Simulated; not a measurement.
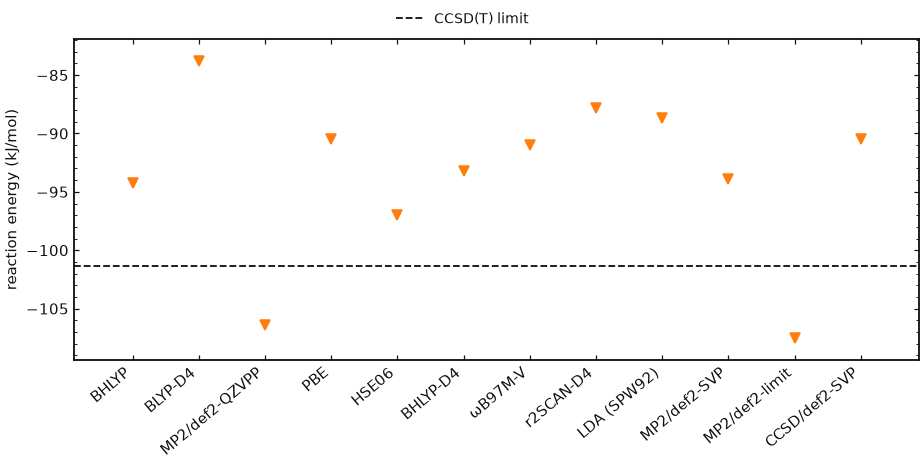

Electronic reaction energy of C₄H₉F (CCCCF) + H₂ ([H][H]) → C₄H₁₀ (CCCC) + HF (F) (SMILES in brackets) at several levels (functionals in def2-TZVPP unless a basis is named), isolated molecules at PBE0-D4 triple-zeta geometries, minima by their frequencies, no zero-point or thermal terms. The line is frozen-core CCSD(T) at the basis limit (MP2 extrapolated from triple and quadruple zeta, plus CCSD(T) less MP2 in a smaller set). No dispersion term is added to BHLYP, PBE and HSE06. The distance of MP2/def2-QZVPP, MP2/def2-SVP and CCSD/def2-SVP to the limit includes basis error.

**What range do the values span, the line included?**

From −107.5 kJ/mol (MP2/def2-limit) to −83.8 kJ/mol (BLYP-D4).

**Give the values.**

```
         level  kJ/mol  less CCSD(T) limit
         BHLYP   −94.2                 7.1
       BLYP-D4   −83.8                17.5
MP2/def2-QZVPP  −106.4                −5.1
           PBE   −90.4                10.9
         HSE06   −97.0                 4.3
      BHLYP-D4   −93.3                 8.1
       ωB97M-V   −91.0                10.4
     r2SCAN-D4   −87.9                13.5
   LDA (SPW92)   −88.7                12.6
  MP2/def2-SVP   −93.9                 7.5
MP2/def2-limit  −107.5                −6.2
 CCSD/def2-SVP   −90.5                10.9
 CCSD(T) limit  −101.3                 0.0
```

Note: one conformer of each flexible molecule.
